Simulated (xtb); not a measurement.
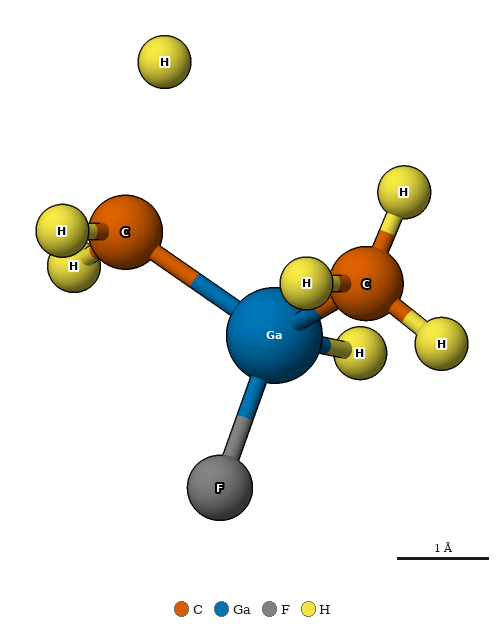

The structure (ball-and-stick view, seen at an oblique angle). Sticks mark near contacts.

# Energy and gradient calculation of C$_{2}$H$_{7}$FGa (charge −1)

The run: energy and gradient calculation of C$_{2}$H$_{7}$FGa, charge −1. Method and program: GFN-FF (xtb 6.7.1).

A bond length was changed on purpose from its optimised value.

Log
```
* xtb version 6.7.1
   ID    Z sym.   atoms
    1    6 C      1, 3
    2   31 Ga     2
    3    9 F      4
    4    1 H      5-11

           -------------------------------------------------
          |                Calculation Setup                |
           -------------------------------------------------

          program call               : xtb start.xyz --gff --input input.inp --grad
          coordinate file            : start.xyz
          omp threads                :                     1

molecular fragmentation (1/2 indicates fragments):
11111111121
# atoms in fragment 1/2:    10     1
 fragment masses (1/2) :      118.79        1.01
CMA distance (Bohr)    :   6.472
constraining FC (au)   :  0.0500

          ==================== Thresholds ====================
          CN  :   150.00000
          rep :   500.00000
          disp:  2500.00000
          HB1 :   250.00000
          HB2 :   450.00000

          Pauling EN used:
          Z : 1  EN :  2.20
          Z : 6  EN :  2.55
          Z : 9  EN :  3.98
          Z :31  EN :  1.81
          electric field strengths (au): 0.000

           -------------------------------------------------
          |           Force Field Initialization            |
           -------------------------------------------------

          distances ...
          ----------------------------------------
          generating topology and atomic info file ...
!!!!!!!!!!!!!!!!!!!!!!!!!!!!!!!!!!!!!!!!!!!!
  warning: no bond partners for atom  10
!!!!!!!!!!!!!!!!!!!!!!!!!!!!!!!!!!!!!!!!!!!!
          pair mat ...
          computing topology distances matrix with Floyd-Warshall algo ...
          making topology EEQ charges ...
          #fragments for EEQ constrain: 2
          ----------------------------------------
          generating topology and atomic info file ...
!!!!!!!!!!!!!!!!!!!!!!!!!!!!!!!!!!!!!!!!!!!!
  warning: no bond partners for atom  10
!!!!!!!!!!!!!!!!!!!!!!!!!!!!!!!!!!!!!!!!!!!!
          pair mat ...
          computing topology distances matrix with Floyd-Warshall algo ...
          making topology EEQ charges ...
          rings ...
          # BATM   42
          # H in HB   1

  atom   neighbors  erfCN metchar sp-hybrid imet pi  qest     coordinates
    1  C       4    3.47   0.00         3    0    0  -0.045   -1.905953    1.964707   -2.451357
    2  Ga      4    3.44   0.05         3    1    0   0.059   -0.643654   -1.666818   -1.980815
    3  C       3    2.76   0.00         3    0    0  -0.092    2.697268   -1.957004   -0.043411
    4  F       1    0.97   0.00         0    0    0  -0.520   -0.067287   -2.920519   -5.124544
    5  H       1    0.97   0.00         0    0    0  -0.067   -3.622429    2.081152   -3.605771
    6  H       1    0.97   0.00         0    0    0  -0.067   -2.337056    2.924631   -0.666283
    7  H       1    0.97   0.01         0    0    0  -0.067   -0.482158    3.130176   -3.409353
    8  H       1    0.95   0.01         0    0    0  -0.078   -2.761942   -3.503934   -0.924666
    9  H       1    0.97   0.01         0    0    0  -0.061    4.188527   -0.840894   -0.956564
   10  H       0    0.00   0.00         0    0    0   0.000    2.482533   -0.736218    3.474148
   11  H       1    0.97   0.00         0    0    0  -0.061    3.406520   -3.900909    0.055252

          #atoms :   11
          #bonds :   9
          #angl  :   15
          #tors  :   15
          #nmol  :   2
          #optfrag :   2
           -------------------------------------------------
          |                   G F N - F F                   |
          |          A general generic force-field          |
          |                  Version 1.0.3                  |
           -------------------------------------------------
          Number of HB bonds (bound hydrogen)     6
          Number of HB bonds (unbound hydrogen)   0
          Number of XB bonds                      0

 E+G (total)                   0 d,  0 h,  0 min,  0.000 sec
 distance/D3 list               ...        0 min,  0.000 sec (  0.619%)
 non bonded repulsion           ...        0 min,  0.000 sec ( 34.000%)
 dCN                            ...        0 min,  0.000 sec (  4.040%)
 EEQ energy and q               ...        0 min,  0.000 sec (  8.279%)
 D3                             ...        0 min,  0.000 sec (  8.813%)
 EEQ gradient                   ...        0 min,  0.000 sec (  3.938%)
 bonds                          ...        0 min,  0.000 sec ( 10.909%)
 bend and torsion               ...        0 min,  0.000 sec (  8.233%)
 bonded ATM                     ...        0 min,  0.000 sec (  4.925%)
 HB/XB (incl list setup)        ...        0 min,  0.000 sec ( 11.273%)

         :::::::::::::::::::::::::::::::::::::::::::::::::::::
         ::                     SUMMARY                     ::
         :::::::::::::::::::::::::::::::::::::::::::::::::::::
         :: total energy              -2.221362666733 Eh    ::
         :: gradient norm              0.041596038979 Eh/a0 ::
         ::.................................................::
         :: bond energy               -1.122859456693 Eh    ::
         :: angle energy               0.000775038111 Eh    ::
         :: torsion energy             0.000044255839 Eh    ::
         :: repulsion energy           0.043707162355 Eh    ::
         :: electrostat energy        -1.137990240632 Eh    ::
         :: dispersion energy         -0.004788051513 Eh    ::
         :: HB energy                  0.000000000000 Eh    ::
         :: XB energy                  0.000000000000 Eh    ::
         :: bonded atm energy         -0.000251374200 Eh    ::
         :: external energy            0.000000000000 Eh    ::
         :: add. restraining           0.000000000000 Eh    ::
         :: total charge              -1.000000000000 e     ::
         :::::::::::::::::::::::::::::::::::::::::::::::::::::

           -------------------------------------------------
          |                Property Printout                |
           -------------------------------------------------

molecular dipole:
                 x           y           z       tot (Debye)
 q only:        0.072       1.322       2.903       8.111

           -------------------------------------------------
          | TOTAL ENERGY               -2.221362666733 Eh   |
          | GRADIENT NORM               0.041596038979 Eh/α |
           -------------------------------------------------
########################################################################
[WARNING] Runtime exception occurred
-1- gfnff_setup: Could not read topology file.
########################################################################

------------------------------------------------------------------------
------------------------------------------------------------------------
 total:
 *  cpu-time:     0 d,  0 h,  0 min,  0.003 sec
 * ratio c/w:     0.999 speedup
 SCF:
 *  cpu-time:     0 d,  0 h,  0 min,  0.000 sec
 * ratio c/w:     0.994 speedup
```

The run was set up as follows.

The input (start.xyz)
```
11

C     -1.008587     1.039678    -1.297202
Ga    -0.340607    -0.882042    -1.048202
C      1.427333    -1.035602    -0.022972
F     -0.035607    -1.545472    -2.711792
H     -1.916907     1.101298    -1.908092
H     -1.236717     1.547648    -0.352582
H     -0.255147     1.656418    -1.804152
H     -1.461557    -1.854202    -0.489312
H      2.216473    -0.444982    -0.506192
H      1.313700    -0.389590     1.838440
H      1.802653    -2.064272     0.029238
```

File input.inp
```
$chrg -1
$spin 0
$end
```

Launched with:
```bash
xtb start.xyz --gff --input input.inp --grad | tee run.log
```

Results in brief

```tsv
quantity	value
outcome	converged
total energy	−2.221363 hartree
dispersion energy	−0.004788 hartree
largest force	1.445 eV/Å
hardware	1 thread of Intel Xeon @ 2.50GHz (Skylake/Cascade Lake), 16 GiB of memory available, shared host
peak memory	0.069 GiB
```
